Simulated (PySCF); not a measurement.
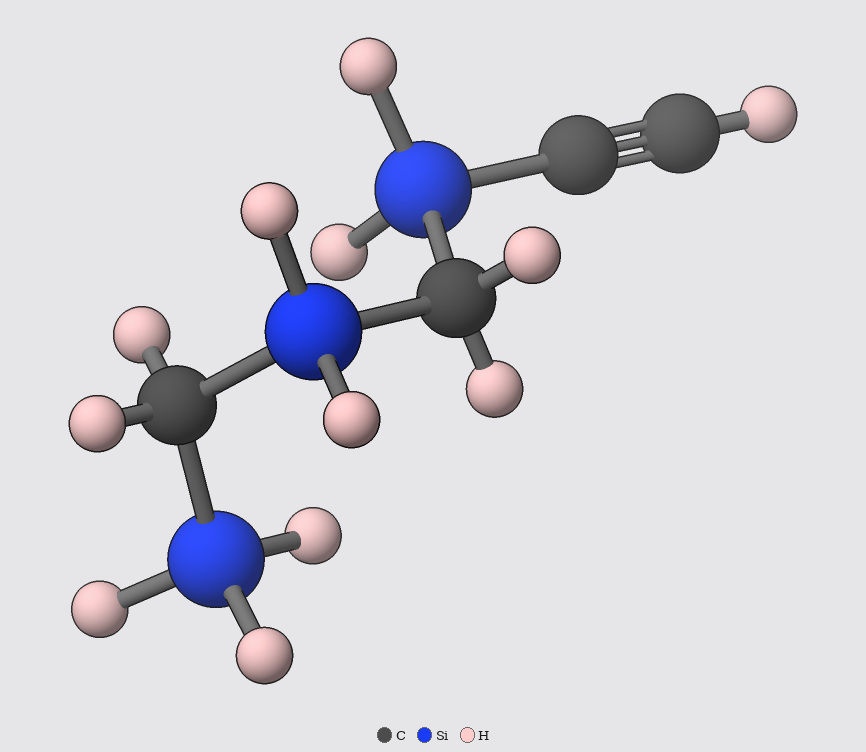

The computed structure is the end point of a GFN2-xTB optimisation. No frequency run is at hand to confirm it as a minimum. Level of theory: B3LYP/def2-SVPD, gas phase (PySCF 2.14.0). Excitations: vertical, linear response.

### What is the dipole moment?

0.21 D.

### Give the lowest vertical singlet excitation at this level.

6.14 eV.

### Give the LUMO energy (Kohn–Sham orbital) at this level.

−0.30 eV.

### Estimate the brightest of the 8 lowest singlets.

7.32 eV.

The geometry is semi-empirical. Around Si such bond lengths and angles can be off by a tenth of an ångström or more and by several degrees, and values that hang on the shape move with them.

The TDDFT B3LYP/def2-SVPD run behind this (19 atoms in its input) took 76 s of wall time on one thread of Arm Neoverse V1, with a peak memory of 1.1 GiB. The host was shared, so the time is rough.
